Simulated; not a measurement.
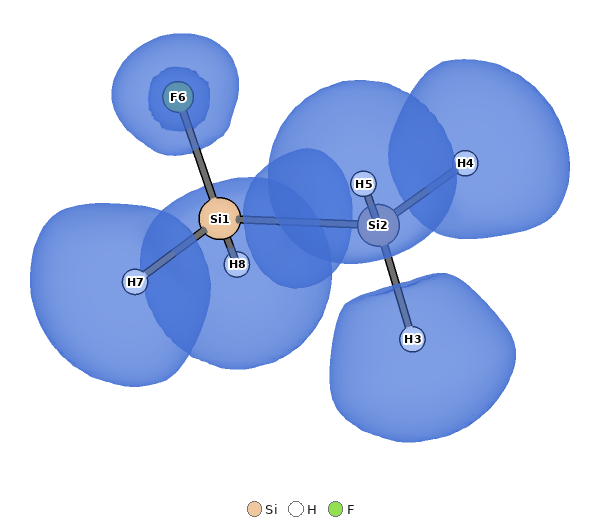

Figure. FH₅Si₂. Isosurface of the ELF at 0.75 (blue), seen at a tilt. Only the valence region is drawn (cores and ρ < 0.01 e/Å³ removed).

Computed with RKS r2SCAN/6-31G* in the program.

```yaml
atoms:
  - { symbol: Si, position_ang: [0.0052, -0.0048, -0.0566] }
  - { symbol: Si, position_ang: [0.0196, 0.0046, 2.2803] }
  - { symbol: H, position_ang: [-1.3814, -0.2116, 2.7473] }
  - { symbol: H, position_ang: [0.8723, -1.0875, 2.8284] }
  - { symbol: H, position_ang: [0.5007, 1.3065, 2.8220] }
  - { symbol: F, position_ang: [1.4982, 0.2010, -0.6499] }
  - { symbol: H, position_ang: [-0.8620, 1.0939, -0.5697] }
  - { symbol: H, position_ang: [-0.5286, -1.3021, -0.5614] }
```

Describe the localisation domains.

The surface consists of one region between bonded Si–Si atoms (shared pairs), five regions around hydrogen nuclei and one region wrapped around F (its lone pairs, merged into a ring or cap).

Values along some short contacts:
Si–F (1.62 Å): the ELF peaks at about 0.85 in the valence shell of F, 0.6 Å from its nucleus, and is about 0.50 at the midpoint. Si–Si (2.34 Å): the ELF peaks at about 1 between the atoms, as expected for a covalent bond.

The r2SCAN/6-31G* relaxation behind this (8 atoms in its input) needed 29 s of wall time on one thread of Arm Neoverse V1, with a peak memory of 0.12 GiB. Command: `dft run input.yaml --threads 1 --pin off --max-ram 2048MiB --backend cpu --events-out ev --progress --plain --runs-dir out`. The host was shared, and the program was a development build.
